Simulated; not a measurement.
## Electronic structure of CH$_{6}$ClSbSi (SMILES C[SiH](Cl)[SbH2]) in real space

```xyz
10

C    -0.8967   -0.1881   -1.0230
Si    0.1282   -0.7876    0.4104
Cl    1.4901   -2.1832   -0.2883
Sb    1.4754    1.0458    1.6114
H    -1.4123   -1.0257   -1.4992
H    -1.6423    0.5296   -0.6715
H    -0.2671    0.3043   -1.7663
H    -0.7234   -1.4922    1.4049
H     0.0611    2.0042    1.7238
H     1.8701    1.7419    0.1007
```

Geometry: PBE0-D4/def2-TZVP; core potentials replace the inner electrons of Sb.

Level of theory: RKS PBE0-D4/def2-TZVPP.

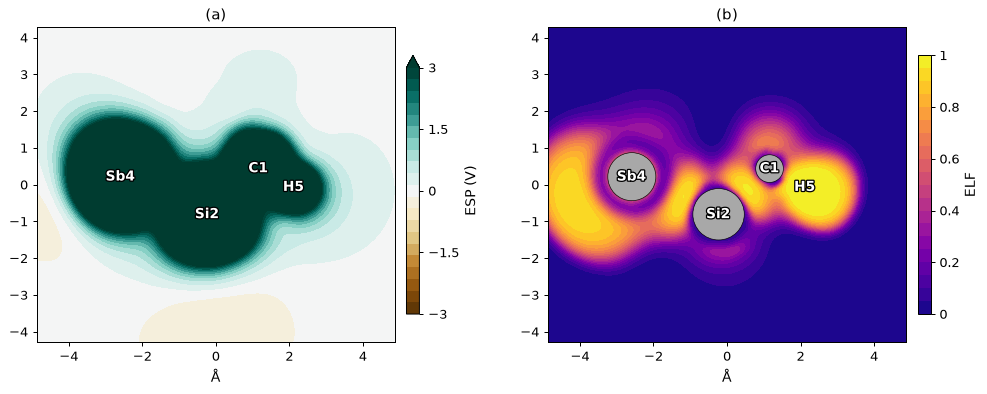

Figure 1. (a) electrostatic potential; (b) electron localisation function on the plane of atoms Si2, C1 and H5. Grey discs cover the atomic cores in the ELF map.

### What do the fields say about this system?

The section cuts through C, Si, Sb and H sites.
C–Si (1.86 Å): the ELF peaks at about 0.95 between the atoms (a covalent bond).
Si–Sb (2.57 Å): the ELF peaks at about 0.95 between the atoms (localised, covalent bonding).
C–H (1.09 Å): the ELF climbs to about 1 towards the hydrogen, as it does in any bond to H: a covalent bond by its length.
In this plane, outside the dense part of the molecule, the potential is most negative (−0.3 V) near Cl3, which lies off the plane.

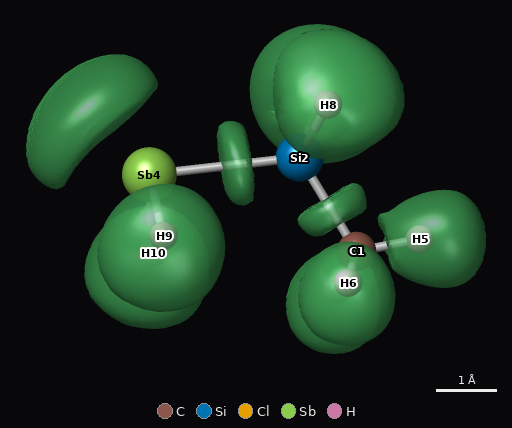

Figure 2. Isosurface of the ELF at 0.8 (green), seen at a tilt. Only the valence region is drawn (cores and ρ < 0.01 e/Å³ removed).

### Describe the localisation domains.

At this value the surface marks out one region between bonded C–Si atoms (shared pairs), one region between bonded Sb–Si atoms (shared pairs), six regions around hydrogen nuclei, one region on Cl in which the atom's valence shell and bonds are merged and one lobe on Sb, pointing away from the bonds (lone pairs). Along the contacts the grid gives the following. Si–Cl (2.07 Å): the ELF peaks at about 0.85 between the atoms: a polar covalent bond.

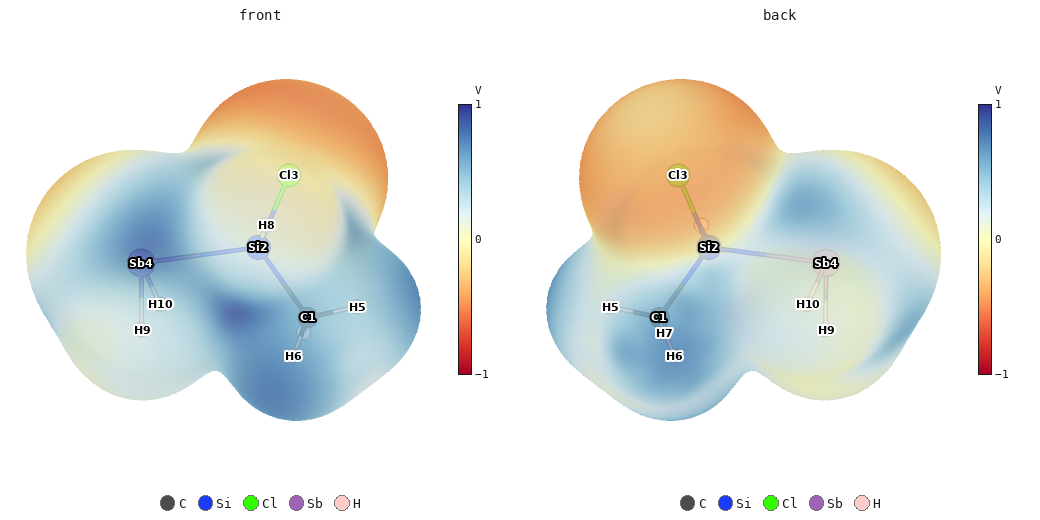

Figure 3. The electrostatic potential painted on the density surface at 0.001 e/bohr³, seen from the front and from behind; the colour scale runs from red (negative) to blue (positive).

### Where is the surface potential most negative and most positive?

The most negative region (about −0.5 V) lies over Cl3, the most positive (about +0.8 V) over Si2, Sb4 and H6.

Timing: the PBE0-D4/def2-TZVPP single point behind this (10 atoms in its input) took 4.4 s of wall time on 4 threads of Arm Neoverse V1. Launch command: `dft run in.yaml --threads 4 --pin off --events-out ev --progress --plain --max-ram 10444MiB`. The host was shared, and the program was a development build.
